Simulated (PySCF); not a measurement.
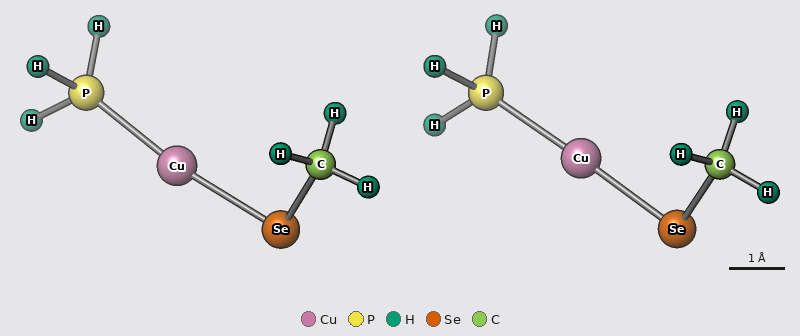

Two geometries of CH6CuPSe, drawn at one scale. One is the start of a relaxation, the other its converged end. A ball-and-stick model, seen at a tilt.

Method: PBE0-D3(BJ)/def2-SVP geometry optimisation, gas phase (PySCF 2.14.0, density-fitted response routines). 

### Which of the two is the end point?

The right one is the relaxed one. The start comes from GFN2-xTB. Its atoms were then displaced at random by about 0.03 Å. After 8 geometry steps the energy has fallen by 0.298 eV. The atom that moves furthest after the best rigid fit is the Cu atom (0.17 Å). By element the largest moves are Cu 0.17 Å, H 0.11 Å, Se 0.08 Å, C 0.02 Å, P 0.02 Å. Near-neighbour distances that change, for instance: Cu–Se 2.339 → 2.260 Å, H–P 1.354 → 1.420 Å, C–H 1.036 → 1.099 Å, C–Se 1.933 → 1.967 Å. Bond angles that change, for instance: P–Cu–Se 172.5° → 177.9°, Cu–Se–C 102.7° → 99.2°, H–C–H 111.9° → 108.5°. Cost: 78 s on 1 thread of Arm Neoverse V1 (shared host).
